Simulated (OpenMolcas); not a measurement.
# A workflow on GaNH3 (SMILES [NH2][GaH]), part 3 of 4

OpenMolcas 26.06. Earlier steps stand in the parts before.

## (5) The energy along one coordinate at SC-NEVPT2(3,3)/ANO-RCC-VDZP (DKH2, pt2 variant SC-NEVPT2) (run 4)

step4.inp reads:

```
>>> COPY $CurrDir/step2.RasOrb $Project.RasOrb
>>> ForEach K in (1, 2, 3, 4, 5, 6, 7, 8, 9)

&GATEWAY
  Coord=$CurrDir/point$K.xyz
  Basis=ANO-RCC-VDZP
  Group=NoSym

&SEWARD

&RASSCF
  FileOrb=$Project.RasOrb
  Spin=2
  Nactel=3 0 0
  Inactive=19
  Ras2=3
  OrbListing=Nothing
  OrbAppear=Compact

&CASPT2
  SC-NEVPT2
  Frozen=10
>>> EndDo
```

On the command line:

```sh
$ export MOLCAS_MEM=1860
$ pymolcas step4.inp > step4.log
```

Output:

```text
--- Start Module: gateway ---

                                              &GATEWAY

                       available to each process: 1.9 GB of memory, 1 thread

++    Symmetry information:
      ---------------------

                    Character Table for C1

                             E
                    a        1  x, y, xy, Rz, z, xz, Ry, yz, Rx, I
--

++    Basis set information:
      ----------------------

      Basis set label: N.ANO-RCC...3S2P1D.

      Electronic valence basis set:
      ------------------
      Associated Effective Charge   7.000000 au
      Associated Actual Charge      7.000000 au
      Nuclear Model: Point charge

      Shell  nPrim  nBasis  Cartesian Spherical Contaminant
         s      14       3        X
         p       9       2        X
         d       4       1                 X

      Basis set label: GA.ANO-RCC...5S4P2D.

      Electronic valence basis set:
      ------------------
      Associated Effective Charge  31.000000 au
      Associated Actual Charge     31.000000 au
      Nuclear Model: Point charge

      Shell  nPrim  nBasis  Cartesian Spherical Contaminant
         s      20       5        X
         p      17       4        X
         d      11       2                 X

      Basis set label: H.ANO-RCC...2S1P.

      Electronic valence basis set:
      ------------------
      Associated Effective Charge   1.000000 au
      Associated Actual Charge      1.000000 au
      Nuclear Model: Point charge

      Shell  nPrim  nBasis  Cartesian Spherical Contaminant
         s       8       2        X
         p       4       1        X
--

++    Molecular structure info:
      -------------------------

                    ************************************************
                    **** Cartesian Coordinates / bohr, angstrom ****
                    ************************************************

     Center  Label                x              y              z                     x              y              z
        1      N1              -0.458400      -1.044522      -0.037526             -0.242575      -0.552737      -0.019858
        2      GA2              1.483104       1.727518       0.628224              0.784825       0.914163       0.332442
        3      H3              -1.847160      -1.077214      -1.341059             -0.977475      -0.570037      -0.709658
        4      H4              -0.275664      -2.717496       0.845543             -0.145875      -1.438037       0.447442
        5      H5               0.960359       3.964456      -0.812771              0.508200       2.097900      -0.430100

                    ***************************************
                    *    InterNuclear Distances / bohr    *
                    ***************************************

               1 N1            2 GA2           3 H3            4 H4            5 H5
    1 N1       0.000000
    2 GA2      3.449183        0.000000
    3 H3       1.904973        4.778625        0.000000
    4 H4       1.900539        4.785252        3.152991        0.000000
    5 H5       5.263435        2.711757        5.794798        6.994730        0.000000

                    *******************************************
                    *    InterNuclear Distances / angstrom    *
                    *******************************************

               1 N1            2 GA2           3 H3            4 H4            5 H5
    1 N1       0.000000
    2 GA2      1.825229        0.000000
    3 H3       1.008068        2.528739        0.000000
    4 H4       1.005722        2.532246        1.668491        0.000000
    5 H5       2.785290        1.435000        3.066475        3.701452        0.000000

                    **************************************
                    *    Valence Bond Angles / degree    *
                    **************************************
                          Atom centers                 Phi
                      3 H3       1 N1       4 H4       111.90
--

            Nuclear Potential Energy             96.63098752 au

--- Stop Module: gateway /rc=_RC_ALL_IS_WELL_ ---

--- Start Module: seward ---

                                              &SEWARD

                       available to each process: 1.9 GB of memory, 1 thread

               SEWARD will generate:
                  Multipole Moment integrals up to order  2
                  Kinetic Energy integrals
                  Nuclear Attraction integrals (point charge)
                  One-Electron Hamiltonian integrals
                  Velocity integrals
                  Relativistic Douglas-Kroll-Hess integrals:
                    - Parametrization         : EXP
                    - DKH order of Hamiltonian: 2
                    - DKH order of Properties : 0
                         - multipole moment operators
                         - electric potential operators
                         - contact operators
                  Orbital angular momentum around (  1.1010   1.2171   0.4823 )
                  Velocity quadrupole around (  1.1010   1.2171   0.4823 )
                  Atomic mean-field integrals
                  Two-Electron Repulsion integrals

                   Integrals are discarded if absolute value <: 1.00E-14
                   Integral cutoff threshold is set to       <: 1.00E-16

            Nuclear Potential Energy             96.63098752 au

      Basis set specifications :
      Symmetry species         a
      Basis functions           56

--- Stop Module: seward /rc=_RC_ALL_IS_WELL_ ---
--- Module seward spent 8 seconds ---

--- Start Module: rasscf ---

[... 87 lines left out ...]
                                         RASSCF iterations: Energy and convergence statistics
[... 23 lines left out ...]
      conf/sym  111     Coeff  Weight
[... 24 lines left out ...]
      Final state energy(ies):
[... 106 lines left out ...]
      Spin density orbitals for root   1 are written to the SPDORB.1 file
[... 93 lines left out ...]
      Reference energy:       -1998.3749029124
[... 16 lines left out ...]
      Total energy:           -1998.8098680727
[... 265 lines left out ...]
      Convergence after 11 iterations
[... 17 lines left out ...]
      Natural orbitals and occupation numbers for root  1
[... 23 lines left out ...]
::    RASSCF root number  1 Total energy:  -1998.38267856
[... 115 lines left out ...]
 ###    WARNING: User changed nr of frozen orbitals.                         ###
[... 84 lines left out ...]
      Total energy:           -1998.8157254238
[... 15 lines left out ...]
      Reference weight:           0.90332
[... 271 lines left out ...]
      Note: transformation to natural orbitals
[... 14 lines left out ...]
      *                                                    Final results                                                     *
[... 20 lines left out ...]
      Von Neumann Entropy (Root   1) =  0.62034
[... 161 lines left out ...]
      Imaginary shift                            0.00
[... 40 lines left out ...]
      Reference weight:           0.90274
[... 27 lines left out ...]
::    SC-NEVPT2 Root  1     Total energy:  -1998.80981954
[... 260 lines left out ...]
      printout of CI-coefficients larger than  0.05 for root  1
[... 16 lines left out ...]
++    Final optimization conditions:
[... 46 lines left out ...]
      Dipole Moment (debye):
[... 150 lines left out ...]
 Compute H0 matrices for state    1
[... 29 lines left out ...]
  FINAL SC-NEVPT2 RESULT:
[... 191 lines left out ...]
      Nuclear repulsion energy =   91.96374619
[... 90 lines left out ...]
      energy=   -1998.344192
[... 18 lines left out ...]
      RASSCF energy for state  1                  -1998.34419209
[... 117 lines left out ...]
      Natural orbitals for root   1 are written to the RASORB.1 file
[... 92 lines left out ...]
  FINAL PC-NEVPT2 RESULT:
[... 15 lines left out ...]
      Reference energy:       -1998.3441920912
[... 257 lines left out ...]
                                         RASSCF iterations: Energy and convergence statistics
[... 23 lines left out ...]
      conf/sym  111     Coeff  Weight
[... 26 lines left out ...]
      Final state energy(ies):
[... 107 lines left out ...]
      Spin density orbitals for root   1 are written to the SPDORB.1 file
[... 93 lines left out ...]
      Reference energy:       -1998.3326837981
[... 16 lines left out ...]
      Total energy:           -1998.7603855291
[... 265 lines left out ...]
      Convergence after 13 iterations
[... 16 lines left out ...]
      Natural orbitals and occupation numbers for root  1
[... 23 lines left out ...]
::    RASSCF root number  1 Total energy:  -1998.33298203
[... 118 lines left out ...]
 ###    WARNING: User changed nr of frozen orbitals.                         ###
[... 84 lines left out ...]
      Total energy:           -1998.7583611414
[... 15 lines left out ...]
      Reference weight:           0.90342
[... 271 lines left out ...]
      Note: transformation to natural orbitals
[... 12 lines left out ...]
      *                                                    Final results                                                     *
[... 20 lines left out ...]
      Von Neumann Entropy (Root   1) =  0.66446
[... 163 lines left out ...]
      Imaginary shift                            0.00
[... 40 lines left out ...]
      Reference weight:           0.90387
[... 27 lines left out ...]
::    SC-NEVPT2 Root  1     Total energy:  -1998.75845366
[... 262 lines left out ...]
      printout of CI-coefficients larger than  0.05 for root  1
[... 12 lines left out ...]
++    Final optimization conditions:
[... 46 lines left out ...]
      Dipole Moment (debye):
[... 20 lines left out ...]
                N1      GA2     H3      H4      H5
      Total    0.0000 -0.0012 -0.0002 -0.0000  1.0014

      Total electronic spin=    1.000000
--

      LoProp population analysis for root number:  1
      -----------------------------------------------

++    LoProp analysis:
      ----------------

++    Static properties:
      ------------------

      LoProp Charges per center

                   N1       GA2      H3       H4       H5
      Nuclear      7.0000  31.0000   1.0000   1.0000   1.0000
      Electronic  -7.7426 -30.6646  -0.7969  -0.7962  -0.9997

      Total       -0.7426   0.3354   0.2031   0.2038   0.0003
--

      Natural Bond Order analysis for root number:  1

++    Natural Bond Order analysis
      ---------------------------
      Based on LoProp computed density
      -------------------------------------------------------------------------------------
      Atom A       Atom B       Bond Order
        N1           GA2            0.783
      -------------------------------------------------------------------------------------
      NBO located      1.567 electrons involved in    1 bonds.
      NBO located      0.997 non-bonded electrons on atom N1
      NBO located      0.990 non-bonded electrons on atom GA2
      NBO located      0.997 non-bonded electrons on atom GA2
      NBO located      0.997 non-bonded electrons on atom GA2
      NBO located      0.999 non-bonded electrons on atom GA2
      NBO located      0.999 non-bonded electrons on atom GA2
      NBO located      0.999 non-bonded electrons on atom GA2
      NBO located      1.000 non-bonded electrons on atom GA2
      NBO located      1.000 non-bonded electrons on atom GA2
      NBO located      1.000 non-bonded electrons on atom GA2
      NBO located      1.000 non-bonded electrons on atom GA2
      NBO located      1.000 non-bonded electrons on atom GA2
      NBO located      1.000 non-bonded electrons on atom GA2
      NBO located      1.000 non-bonded electrons on atom GA2
      NBO located      1.000 non-bonded electrons on atom GA2
      The remaining    4.820 electrons are to be considered as diffuse
--

--

      Average orbitals are written to the RASORB file
      Natural orbitals for root   1 are written to the RASORB.1 file
      Spin density orbitals for root   1 are written to the SPDORB.1 file

--- Stop Module: rasscf /rc=_RC_ALL_IS_WELL_ ---
--- Module rasscf spent 2 seconds ---

--- Start Module: caspt2 ---

                                              &CASPT2

                       available to each process: 1.9 GB of memory, 1 thread

 ###############################################################################
 ###    WARNING: User changed nr of frozen orbitals.                         ###
 ###############################################################################

++    Wave function specifications:
      -----------------------------

      Number of closed shell electrons          18
      Number of electrons in active shells       3
      Max number of holes in RAS1 space          0
      Max number of electrons in RAS3 space      0
      Number of inactive orbitals                9
      Number of active orbitals                  3
      Number of secondary orbitals              34
      Spin quantum number                      0.5
      State symmetry                             1
      Number of CSFs                             8
      Number of CASSCF root(s) available         1
      NEVPT2 state passed to geometry opt.       1
      A file JOBMIX will be created
      This is a CASSCF or RASSCF reference function
--

++    Orbital specifications:
      -----------------------

      Symmetry species                           1
                                                 a
      Frozen orbitals                           10
      Inactive orbitals                          9
      Active orbitals                            3
      Secondary orbitals                        34
      Deleted orbitals                           0
      Number of basis functions                 56
--

++    NEVPT2 specifications:
      ----------------------

      Type of calculation                        SS-NEVPT2
      Internal contraction for energies          partially and strongly contracted
                                                 (PC-NEVPT2 and SC-NEVPT2)
      Denominator threshold for SC-NEVPT2        1.00E-09
      Fock operator                              state-specific
      0th-order Hamiltonian                      DYALL
      IPEA shift                                 0.00
      Real shift                                 0.00
      Imaginary shift                            0.00
      The input orbitals will be transformed to quasi-canonical
--

--------------------------------------------------------------------------------
 Estimated memory requirements:
  POLY3 :                   250248
  RHS:                      286368
  SIGMA :                   314260
  PRPCTL:                        0
 Available workspace:    232488966

++ NEVPT2 computation for group   1

********************************************************************************
 Multi-State initialization phase begins for group   1
--------------------------------------------------------------------------------
********************************************************************************
 Compute H0 matrices for state    1
--------------------------------------------------------------------------------
--------------------------------------------------------------------------------
 H0 matrices have been computed.

********************************************************************************
  NEVPT2 EQUATION SOLUTION
--------------------------------------------------------------------------------

  Total nr of NEVPT2 parameters:
   Before reduction:       98745
   After  reduction:       95439

 Variance of |WF0>:       2.1841398035
-----------------------------------------------------------------------------------------------------------------------------

  FINAL PC-NEVPT2 RESULT:

      Reference energy:       -1998.3343440251
      E2 (Non-variational):      -0.4239704416
      E2 (Variational):          -0.4239704416
      Total energy:           -1998.7583144667
      Residual norm:              0.0000000000
      Reference weight:           0.90399

      Contributions to the PC-NEVPT2 correlation energy
      Active & Virtual Only:         -0.0066330509
      One Inactive Excited:          -0.0187208605
      Two Inactive Excited:          -0.3986165301

  FINAL SC-NEVPT2 RESULT:

      Reference energy:       -1998.3343440251
      E2 (Non-variational):      -0.4239653524
      E2 (Variational):          -0.4239653524
      Total energy:           -1998.7583093775
      Residual norm:              0.0000000000
      Reference weight:           0.90400

      Contributions to the SC-NEVPT2 correlation energy
      Active & Virtual only:         -0.0066327392
      One Inactive Excited:          -0.0187162586
      Two Inactive Excited:          -0.3986163546

   (Skip denominator check etc. with SC-NEVPT2 wavefunction)

   (Skipping property calculation,
    use PROP keyword to activate)
--

  Total SC-NEVPT2 energies:
::    SC-NEVPT2 Root  1     Total energy:  -1998.75830938

  A NEW JOBIPH FILE NAMED 'JOBMIX' IS PREPARED.
********************************************************************************
--- Stop Module: caspt2 /rc=_RC_ALL_IS_WELL_ ---

>>> END FOREACH

.##################.
.# Happy landing! #.
.##################.

    Timing: Wall=101.96 User=84.21 System=13.41
```

Wall time 1.7 min (1 thread of AMD EPYC 7R43 (Zen 3), shared host); peak memory 0.41 GiB.

The scan, from its lowest point:

```
H5–Ga2 (Å)  energy (kJ/mol)
     1.435             14.7
     1.594              0.0
     1.754             14.8
     1.993             57.4
     2.311            111.5
     2.710            144.6
     3.188            150.0
     3.826            149.7
     4.782            150.1
```

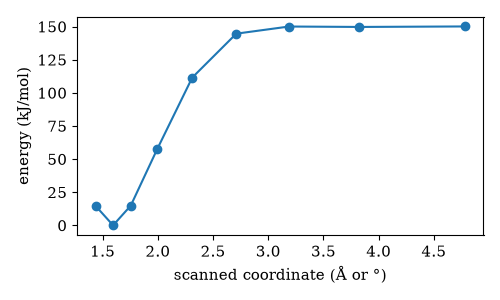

Energy along the scan.

[end of part 3 of 4]
